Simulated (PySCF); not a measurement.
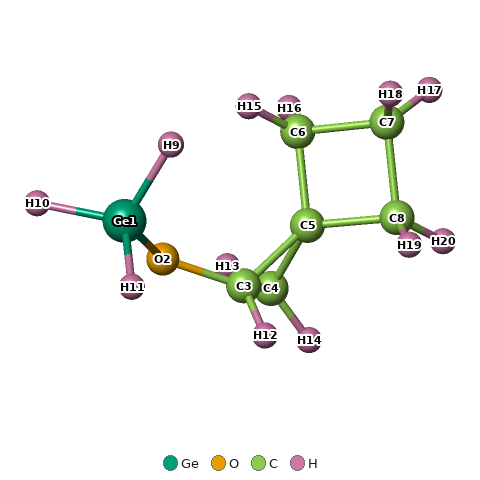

The molecule: C₆H₁₂GeO, SMILES [GeH3][O][C@H]1CC12CCC2, singlet.

GIAO shifts, PBE0/pcSseg-1, PySCF 2.14.0, at a GFN2-xTB geometry (no frequency check), against TMS for ¹³C and H₂O for ¹⁷O computed at the same level (¹⁷O: a single water molecule, while the usual scale starts at liquid water and gives values some tens of ppm lower). Gas phase, fully decoupled, line heights follow the number of nuclei, widths are arbitrary (no quadrupolar broadening); values of one conformer, averaged over methyl-type rotors and exact or near symmetry; other conformers aren't averaged in.

### Predict the ¹³C spectrum.

6 signals.


| δ (ppm) | nuclei | atoms |
| --- | --- | --- |
| 64.7 | 1 | C3 |
| 30.3 | 1 | C8 |
| 24.9 | 1 | C6 |
| 24.8 | 1 | C4 |
| 23.5 | 1 | C5 |
| 15.5 | 1 | C7 |

The order of signals that lie close, as those under 2 ppm apart, is within the error of the method.

### Predict the ¹⁷O spectrum.

1 signal.


```tsv
δ (ppm)	nuclei	atoms
15.1	1	O2
```

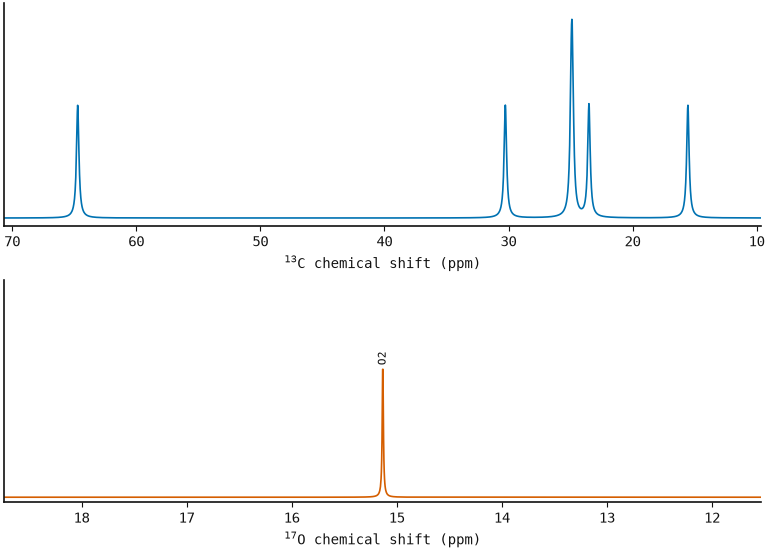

Note: the tight-binding geometry is rougher than a DFT one and adds to the error; relativity, spin-orbit coupling included, is left out, which matters for Ge nuclei and their neighbours.

The PBE0/pcSseg-1 NMR shielding run behind this (20 atoms in its input) took 48 s of wall time on one thread (processor not recorded).
